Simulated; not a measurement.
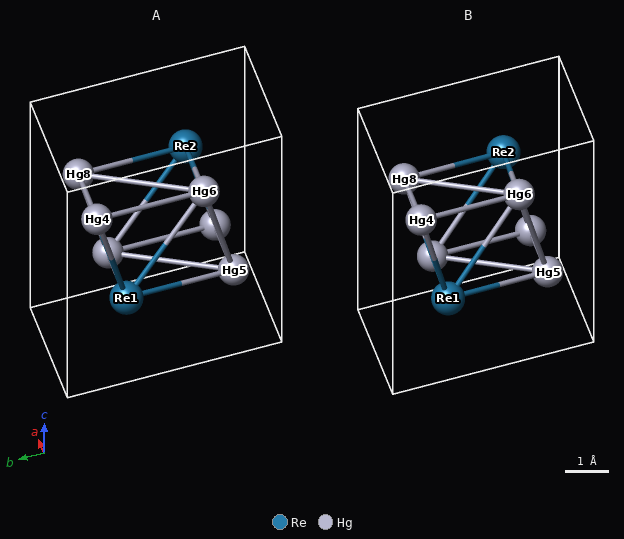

Two geometries of crystalline ReHg3 (built on the Ni3Sn (D0_19)_194 type) (coarse preliminary run), drawn at one scale. One is the start of a relaxation, the other its converged end. A ball-and-stick model of the cell of the calculation, seen from a free direction.

Method: DFT PBE, scalar-relativistic, plane waves, PAW. (plane-wave cutoff 420 eV; k-point mesh 3 × 3 × 4; occupations gaussian; smearing width 0.1 eV; no spin polarisation; cell and atoms relaxed; force threshold 0.04 eV/Å; at most 70 steps)

### Which one is relaxed?

Structure B is the relaxed one. Case: Ni3Sn (D0_19) type (P6_3/mmc, No. 194). The energy falls by 153 meV per atom in 4 accepted moves (5 points after the start). Largest force component: 0.67 eV/Å at the start, 0.0059 eV/Å at the end. The pressure goes from −11.32 to 0.13 GPa. At 1 point the geometry stayed and the basis and grid were re-selected for the new cell (energy shift of 1.2 meV per atom at most each time). The largest moves relative to the cell, 0.041 Å, are those of Hg atoms. Re stays in place. The volume changes by −13.9 %, with a = b 6.394 → 5.995 Å (−6.2 %), c 5.132 → 5.024 Å (−2.1 %). Some distances before and after: Hg–Hg 3.191 → 2.921 Å, Hg–Re 3.197 → 2.998 Å, Hg–Re 3.159 → 3.026 Å, Hg–Hg 3.203 → 3.074 Å. The space group stays P6_3/mmc (No. 194).

Cost: the PBE cell relaxation behind this (8 atoms in its input) needed 40 s of wall time on one thread of Arm Neoverse V2, with a peak memory of 0.49 GiB. Command: `dft run input.yaml --threads 1 --pin off --max-ram 2560MiB --backend cpu --events-out ev --progress --plain --runs-dir out`. The host was shared, and the program was a development build.
